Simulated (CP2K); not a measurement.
# SOF2 (thionyl fluoride): PBE/DZVP-MOLOPT-SR-GTH (core potential)

Aim: the vertical singlet–triplet gap of SOF2 (thionyl fluoride) at PBE/DZVP-MOLOPT-SR-GTH (core potential), from 2 runs. 

The calculation is run with CP2K 2026.2.

### Step 1. The system as given

SOF2: 4 atoms, total charge 0, spin state singlet. SMILES: `O=S(F)F`. The shape is that of a PBE0-D4/def2-TZVP optimisation.

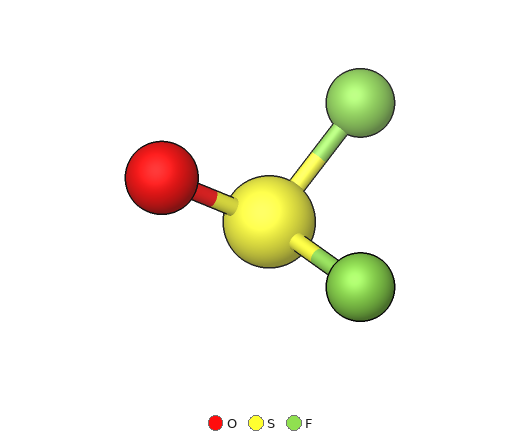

Viewed from a chosen angle; oxygen red, sulfur yellow, fluorine green.

### Step 2. A single-point energy at PBE/DZVP-MOLOPT-SR-GTH (core potential)

File molecule.xyz:

```xyz
4

O      0.932400     0.066600    -1.017800
S     -0.151300    -0.426200    -0.245700
F     -1.124400     0.804200     0.000400
F      0.343300    -0.444600     1.263100
```

File job.inp:

```
&GLOBAL
  PROJECT job
  RUN_TYPE ENERGY
  PRINT_LEVEL MEDIUM
&END

&FORCE_EVAL
  METHOD QS
  &DFT
    BASIS_SET_FILE_NAME BASIS_MOLOPT
    POTENTIAL_FILE_NAME GTH_POTENTIALS
    &QS
      METHOD GPW
      EPS_DEFAULT 1.0E-10
    &END
    &MGRID
      CUTOFF 400
      REL_CUTOFF 50
      NGRIDS 4
    &END
    &POISSON
      PERIODIC NONE
      POISSON_SOLVER MULTIPOLE
    &END
    &SCF
      SCF_GUESS ATOMIC
      EPS_SCF 1.0E-06
      MAX_SCF 50
      &OT
        MINIMIZER DIIS
        PRECONDITIONER FULL_SINGLE_INVERSE
      &END
      &OUTER_SCF
        EPS_SCF 1.0E-06
        MAX_SCF 5
      &END
    &END
    ! exchange and correlation
    &XC
      &XC_FUNCTIONAL PBE
      &END
    &END
    ! extra output
    &PRINT
      &MOMENTS
        PERIODIC F
        REFERENCE COM
        MAX_MOMENT 1
      &END
      &MO_CUBES
        NLUMO 5
        NHOMO -1
        WRITE_CUBE F
      &END
      &HIRSHFELD OFF
      &END
    &END
  &END
  &SUBSYS
    &CELL
      ABC 9.1 8.2 9.3
      PERIODIC NONE
    &END
    &TOPOLOGY
      COORD_FILE_NAME molecule.xyz
      COORD_FILE_FORMAT XYZ
      &CENTER_COORDINATES
      &END
    &END
    &KIND O
      BASIS_SET DZVP-MOLOPT-SR-GTH-q6
      POTENTIAL GTH-PBE-q6
    &END
    &KIND S
      BASIS_SET DZVP-MOLOPT-SR-GTH-q6
      POTENTIAL GTH-PBE-q6
    &END
    &KIND F
      BASIS_SET DZVP-MOLOPT-SR-GTH-q7
      POTENTIAL GTH-PBE-q7
    &END
  &END
&END
```

Command:

```bash
OMP_NUM_THREADS=1 cp2k.psmp job.inp > job.out
```

What it wrote:

```text
CP2K| version string:                                       CP2K version 2026.2
[...]
 GLOBAL| Method name                                                        CP2K
[...]
 GLOBAL| Run type                                                         ENERGY
[...]
 DFT| Spin restricted Kohn-Sham (RKS) calculation                            RKS
 DFT| Multiplicity                                                             1
[...]
 DFT| Charge                                                                   0
[...]
 FUNCTIONAL| PBE:
 QS| Method:                                                                 GPW
[...]
 QS| Density cutoff [a.u.]:                                                200.0
[...]
 QS| Relative density cutoff [a.u.]:                                        25.0
[...]
                             - Atoms:                                          4
[...]
                             - Spherical basis functions:                     52
[...]
 Number of electrons:                                                         26
[...]
     1 OT DIIS     0.80E-01    0.8     0.20007212       -73.0043317013 -7.30E+01
[...]
    23 OT DIIS     0.80E-01    0.8     0.00000058       -74.7070231573 -8.53E-11
  *** SCF run converged in    23 steps ***
[...]
  Overlap energy of the core charge distribution:               0.00000046813521
  Self energy of the core charge distribution:               -194.33062610434268
  Core Hamiltonian energy:                                     53.80319029028301
  Hartree energy:                                              80.96765444691498
  Exchange-correlation energy:                                -15.14724225824456
  Total energy:                                               -74.70702315725404
[...]
                     Mulliken Population Analysis
 #  Atom  Element  Kind  Atomic population                           Net charge
       1     O        1          6.285269                             -0.285269
       2     S        2          5.300426                              0.699574
       3     F        3          7.206953                             -0.206953
       4     F        3          7.207352                             -0.207352
 # Total charge                             26.000000                 -0.000000
[...]
  Dipole moment [Debye]
    X= -0.1012810E+01 Y= -0.1125901E+01 Z=  0.5368275E-01  Total=      1.5153614
[...]
 HOMO - LUMO gap [eV] :    5.954335
 ENERGY| Total FORCE_EVAL ( QS ) energy [hartree]            -74.707023157254042
[...]
```

Run time: 20 s. Hardware: 1 thread of Arm Neoverse V1, shared host; peak memory 0.63 GiB.

### Step 3. The triplet, same level

File mol.inp:

```
&GLOBAL
   PROJECT_NAME mol
   RUN_TYPE ENERGY
   PRINT_LEVEL MEDIUM
&END GLOBAL
&FORCE_EVAL
   METHOD QUICKSTEP
   &DFT
      BASIS_SET_FILE_NAME BASIS_MOLOPT
      POTENTIAL_FILE_NAME GTH_POTENTIALS
      MULTIPLICITY 3
      SPIN_POLARIZED T
      &QS
         METHOD GPW
         EPS_DEFAULT 1.0E-10
      &END QS
      &MGRID
         CUTOFF 400
         REL_CUTOFF 50
         NGRIDS 4
      &END MGRID
      # cluster boundary conditions
      &POISSON
         PERIODIC NONE
         POISSON_SOLVER MULTIPOLE
      &END POISSON
      # self-consistent field
      &SCF
         SCF_GUESS ATOMIC
         EPS_SCF 1.0E-06
         MAX_SCF 50
         &OT
            MINIMIZER CG
            PRECONDITIONER FULL_SINGLE_INVERSE
         &END OT
         &OUTER_SCF
            EPS_SCF 1.0E-06
            MAX_SCF 5
         &END OUTER_SCF
      &END SCF
      &XC
         &XC_FUNCTIONAL PBE
         &END XC_FUNCTIONAL
      &END XC
      # extra output
      &PRINT
         &MOMENTS
            PERIODIC F
            REFERENCE COM
            MAX_MOMENT 1
         &END MOMENTS
         &MO_CUBES
            NLUMO 5
            NHOMO -1
            WRITE_CUBE F
         &END MO_CUBES
         &HIRSHFELD OFF
         &END HIRSHFELD
      &END PRINT
   &END DFT
   # atoms, cell and kinds
   &SUBSYS
      &CELL
         ABC 9.1 8.2 9.3
         PERIODIC NONE
      &END CELL
      &COORD
         O      0.932400     0.066600    -1.017800
         S     -0.151300    -0.426200    -0.245700
         F     -1.124400     0.804200     0.000400
         F      0.343300    -0.444600     1.263100
      &END COORD
      &TOPOLOGY
         &CENTER_COORDINATES
         &END CENTER_COORDINATES
      &END TOPOLOGY
      &KIND O
         BASIS_SET DZVP-MOLOPT-SR-GTH-q6
         POTENTIAL GTH-PBE-q6
      &END KIND
      &KIND S
         BASIS_SET DZVP-MOLOPT-SR-GTH-q6
         POTENTIAL GTH-PBE-q6
      &END KIND
      &KIND F
         BASIS_SET DZVP-MOLOPT-SR-GTH-q7
         POTENTIAL GTH-PBE-q7
      &END KIND
   &END SUBSYS
&END FORCE_EVAL
```

Command:

```bash
OMP_NUM_THREADS=1 cp2k.psmp -i mol.inp -o mol.out
```

What it wrote:

```text
CP2K| version string:                                       CP2K version 2026.2
[...]
 GLOBAL| Method name                                                        CP2K
[...]
 GLOBAL| Run type                                                         ENERGY
[...]
 DFT| Spin unrestricted (spin-polarized) Kohn-Sham calculation               UKS
 DFT| Multiplicity                                                             3
[...]
 DFT| Charge                                                                   0
[...]
 FUNCTIONAL| PBE:
 QS| Method:                                                                 GPW
[...]
 QS| Density cutoff [a.u.]:                                                200.0
[...]
 QS| Relative density cutoff [a.u.]:                                        25.0
[...]
                             - Atoms:                                          4
[...]
                             - Spherical basis functions:                     52
[...]
 Number of electrons:                                                         14
[...]
     1 OT CG       0.80E-01    1.3     0.09346766       -72.8430371503 -7.28E+01
[...]
     8 OT CG       0.11E+00    1.3     0.00000089       -74.5100984768 -1.34E-10
  *** SCF run converged in     8 steps ***
[...]
  Overlap energy of the core charge distribution:               0.00000046813521
  Self energy of the core charge distribution:               -194.33062610434268
  Core Hamiltonian energy:                                     53.98673278078403
  Hartree energy:                                              80.99423763406385
  Exchange-correlation energy:                                -15.16044325540050
  Total energy:                                               -74.51009847676008
[...]
                     Mulliken Population Analysis
 #  Atom  Element  Kind  Atomic population (alpha,beta) Net charge  Spin moment
       1     O        1         3.347558     2.861943    -0.209501     0.485615
       2     S        2         3.376586     2.097918     0.525495     1.278668
       3     F        3         3.637827     3.520054    -0.157881     0.117774
       4     F        3         3.638028     3.520085    -0.158114     0.117943
 # Total charge and spin       14.000000    12.000000     0.000000     2.000000
[...]
  Dipole moment [Debye]
    X= -0.8686053E+00 Y= -0.7423128E+00 Z=  0.2672166E+00  Total=      1.1734173
[...]
 HOMO - LUMO gap [eV] :    1.634598
 ENERGY| Total FORCE_EVAL ( QS ) energy [hartree]            -74.510098476760078
[...]
```

It took 2 min on 1 thread of Arm Neoverse V1, shared host; peak memory 0.79 GiB.

### Step 4. Results

Level: PBE/DZVP-MOLOPT-SR-GTH (core potential).

```
                                        quantity         value
                           singlet: total energy  -74.70702 Eh
                          singlet: dipole moment        1.52 D
                            singlet: HOMO energy      -8.02 eV
                            singlet: LUMO energy      -2.07 eV
                          singlet: HOMO–LUMO gap       5.95 eV
                           triplet: total energy  -74.51010 Eh
                          triplet: dipole moment        1.17 D
     triplet: HOMO energy (highest over α and β)      -2.66 eV
                                   triplet: ⟨S²⟩         2.005
vertical energy of the triplet above the singlet      5.359 eV
```

**Reading.** At this shape the triplet lies 5.36 eV (517 kJ/mol) above the singlet. Mulliken charges (singlet) run from -0.29 on O1 to +0.70 on S2. Mulliken charges (triplet) run from -0.21 on O1 to +0.53 on S2; they depend strongly on the basis.
